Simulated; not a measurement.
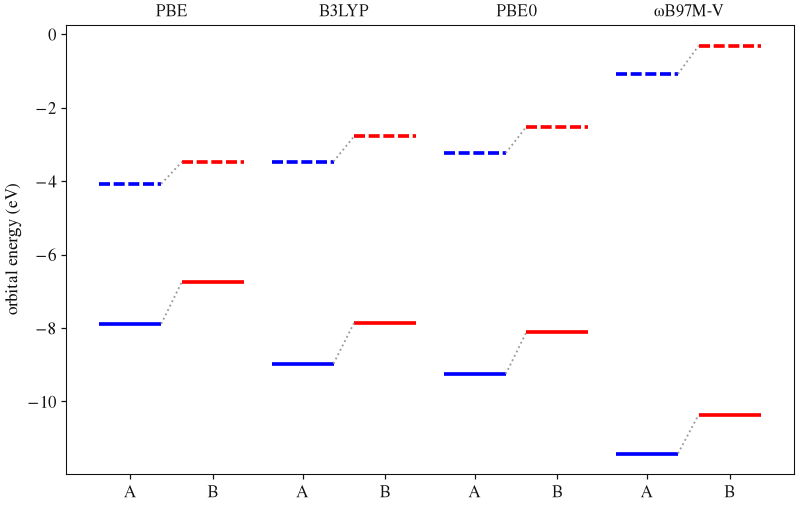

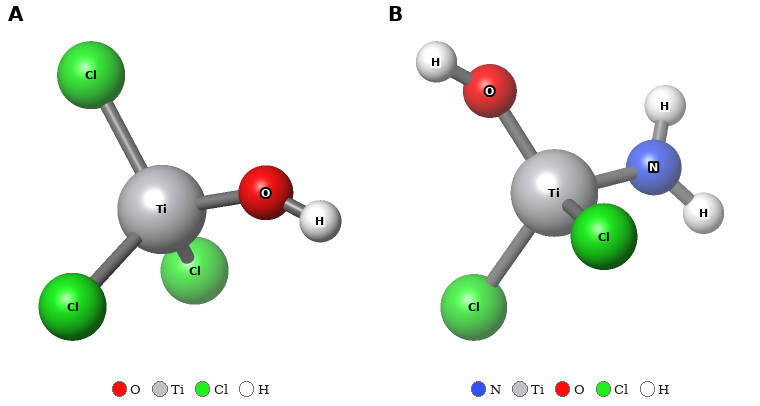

One change: A, TiHOCl₃ (SMILES [OH][Ti]([Cl])([Cl])[Cl]), becomes B, TiNH₃OCl₂ (SMILES [NH2][Ti]([OH])([Cl])[Cl]). Cl on Ti is replaced by NH₂. HOMO (solid) and LUMO (dashed) computed in def2-TZVPP at PBE0-D4/def2-TZVP geometries, both minima by their frequencies, gas phase.

> What does the change do to HOMO and LUMO?

PBE: the HOMO rises by 1.15 eV, the LUMO rises by 0.60 eV, and the separation goes from 3.81 to 3.26 eV. B3LYP: the HOMO rises by 1.12 eV, the LUMO rises by 0.69 eV, and the separation goes from 5.50 to 5.07 eV. PBE0: the HOMO rises by 1.15 eV, the LUMO rises by 0.72 eV, and the separation goes from 6.02 to 5.59 eV. ωB97M-V: the HOMO rises by 1.06 eV, the LUMO rises by 0.77 eV, and the separation goes from 10.33 to 10.05 eV.

> Do the functionals agree on the effect?

They agree on the direction for both levels; the HOMO shift lies between 1.06 and 1.15 eV and the LUMO shift between 0.60 and 0.77 eV, while the separations themselves differ by up to 6.8 eV between functionals.
